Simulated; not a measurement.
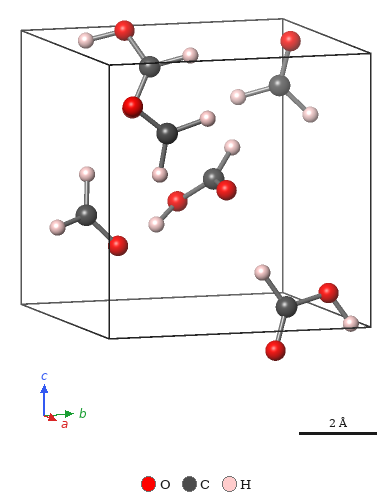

Starting frame of a dynamics run of a periodic cell with 3 H2CO + 3 HCOOH at 1.018 g/cm³. The picture is a ball-and-stick view of the simulation cell, seen slightly off an axis.

Theory: DFT LDA, scalar-relativistic, plane waves, PAW.

Input
```yaml
accuracy: low
crystal:
  lattice:
    - [7.191966, 0.0, 0.0]
    - [0.0, 7.191966, 0.0]
    - [0.0, 0.0, 7.191966]
  atoms:
    - { symbol: O, position: [0.2555058, 0.93806404, 0.94993362] }
    - { symbol: C, position: [0.23328419, 0.90330225, 0.78649534] }
    - { symbol: H, position: [0.26061682, 1.01197937, 0.67904728] }
    - { symbol: H, position: [0.18184246, 0.76261631, 0.74343741] }
    - { symbol: O, position: [0.91483366, 0.11433209, 0.8288929] }
    - { symbol: C, position: [0.90818828, 0.2471838, 0.72415241] }
    - { symbol: H, position: [0.93115279, 0.39434894, 0.77497516] }
    - { symbol: H, position: [0.8817502, 0.2282471, 0.57155741] }
    - { symbol: O, position: [0.61832897, 1.15688639, 0.28111198] }
    - { symbol: C, position: [0.6209371, 1.03532445, 0.39841094] }
    - { symbol: H, position: [0.69223751, 0.90125845, 0.36795456] }
    - { symbol: H, position: [0.55828808, 1.05899172, 0.5389082] }
    - { symbol: O, position: [0.3470934, 0.27277346, 1.02810159] }
    - { symbol: C, position: [0.47225854, 0.3273978, 0.90942331] }
    - { symbol: O, position: [0.51501375, 0.24669087, 0.76675685] }
    - { symbol: H, position: [0.30397894, 0.14000973, 0.99192485] }
    - { symbol: H, position: [0.5392245, 0.46000324, 0.95336247] }
    - { symbol: O, position: [0.8712445, 0.87579457, 0.1102619] }
    - { symbol: C, position: [0.91552259, 0.70073814, 0.07238262] }
    - { symbol: O, position: [0.96047526, 0.64351479, -0.079086] }
    - { symbol: H, position: [0.88677376, 0.95592961, -0.0032664] }
    - { symbol: H, position: [0.9024819, 0.6129787, 0.19975959] }
    - { symbol: O, position: [0.44241127, 0.44349321, 0.40929263] }
    - { symbol: C, position: [0.56591794, 0.53965094, 0.50267108] }
    - { symbol: O, position: [0.73322441, 0.53294324, 0.48291338] }
    - { symbol: H, position: [0.50975021, 0.34003016, 0.33773212] }
    - { symbol: H, position: [0.49669535, 0.63416112, 0.60523671] }
basis:
  ecutwfc: 420.0
kpoints:
  mp_grid: { grid: [1, 1, 1] }
hamiltonian:
  xc: lda
scf:
  occupations: { method: fermi_dirac, width: 0.02 }
  lower_state_search: "off"
md:
  timestep: 0.5
  n_steps: 300
  ensemble: nvt_langevin
  temperature: 400.0
  initial_velocities: maxwell_boltzmann
  seed: 699327
  friction: 0.02
```

Run as
```bash
dft run input.yaml --threads 1 --pin off --max-ram 3072MiB --backend cpu --events-out ev --progress --plain --runs-dir out
```

Question: Predict how the run goes.

Answer: The mean temperature in the second half is 383 K (standard deviation 47 K). The potential energy still changes at the end, so equilibrium isn't shown. The potential energy in the second half lies on average 36.1 meV per atom above the first frame. Root-mean-square distances from the starting positions over the second half, with the common drift of all atoms taken out: H 0.96 Å, C 0.62 Å, O 0.39 Å. The heavy atoms stay within a fraction of a molecule's size of their starting places; so short a run doesn't tell a liquid from a solid.

Along the run (each row but the first and the last is the mean over the interval that it begins):

| time (fs) | potential energy (meV/atom) | T (K) |
| --- | --- | --- |
| 0.0 | 0.0 | 385 |
| 15.0 | 16.4 | 255 |
| 30.0 | 24.8 | 323 |
| 45.0 | 25.2 | 359 |
| 60.0 | 31.6 | 403 |
| 75.0 | 29.6 | 412 |
| 90.0 | 33.1 | 334 |
| 105.0 | 40.1 | 373 |
| 120.0 | 39.5 | 420 |
| 135.0 | 38.3 | 378 |
| 150.0 | 39.1 | 340 |

The paths of the atoms:

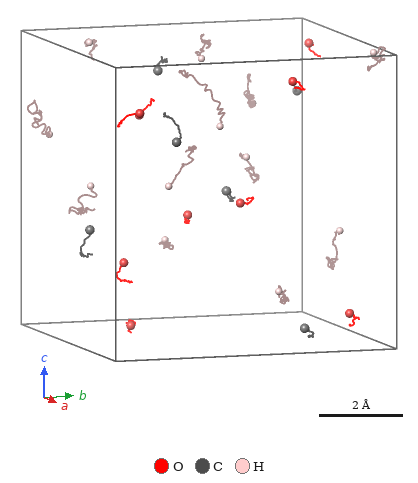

Limits of the set-up: the program's low-accuracy preset was used; the periodic images lie only 7.2 Å apart, so the values are limited by the cell's size.

A run of the LDA dynamics calculation behind this (27 atoms in its input) took 7.5 min (wall time) on one thread of Intel Xeon Platinum 8259CL (Skylake/Cascade Lake). The host was shared with other jobs. The program was a development build.
